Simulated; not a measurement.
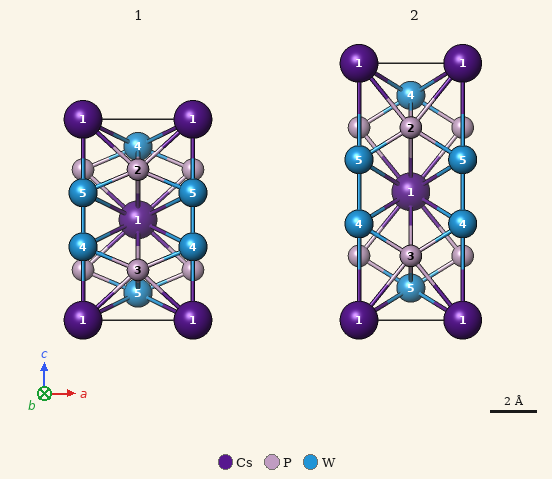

Two geometries of solid CsP₂W₂ (a generated structure, set up in I4/mmm) (coarse preliminary run), drawn at one scale. One is the start of a relaxation, the other its converged end. Style: ball-and-stick. Shown: the conventional cell (2 times the calculation's cell), along the b axis. Lengths and directions refer to the drawn axes.

All numbers below come from an electronic-structure code, DFT PBE, scalar-relativistic, plane waves, PAW. Settings: plane-wave cutoff 420 eV; k-point mesh 6 × 6 × 6; occupations gaussian; smearing width 0.1 eV; no spin polarisation; cell and atoms relaxed; force threshold 0.04 eV/Å; at most 70 steps.

Q: Which one is relaxed?

A: Structure 1 is the relaxed one. The largest moves relative to the cell, 0.086 Å, are those of W4 and W5. W4 goes along −c. Cs and P stay in place. The drawn cell changes as follows: a = b 4.570 → 4.848 Å (+6.1 %), c 11.324 → 8.852 Å (−21.8 %); the volume changes by −12.0 %. Near-neighbour distances that change, for instance: Cs1–W4 4.246 → 3.234 Å, W4–W5 2.831 → 2.384 Å, Cs1–P2 3.638 → 3.282 Å, Cs1–W4 (another image) 3.528 → 3.629 Å. The space group stays I4/mmm (No. 139). After 6 accepted moves (8 points after the start) the energy has fallen by 365 meV per atom. Largest force component: 1.4 eV/Å at the start, 0.0061 eV/Å at the end. The pressure goes from −12.05 to −0.05 GPa. The line search rejected the trial step at point 5 of the run, counted from 0. At 1 point the geometry stayed and the basis and grid were re-selected for the new cell (energy shift of 0.1 meV per atom at most each time).

Run time: the PBE cell relaxation behind this (5 atoms in its input) needed 2 min on one thread of AMD EPYC (Zen 3), with a peak memory of 0.46 GiB. The command was `dft run input.yaml --threads 1 --pin off --max-ram 2560MiB --backend cpu --events-out ev --progress --plain --runs-dir out`. The host was shared, so the time is rough. The program was a development build.
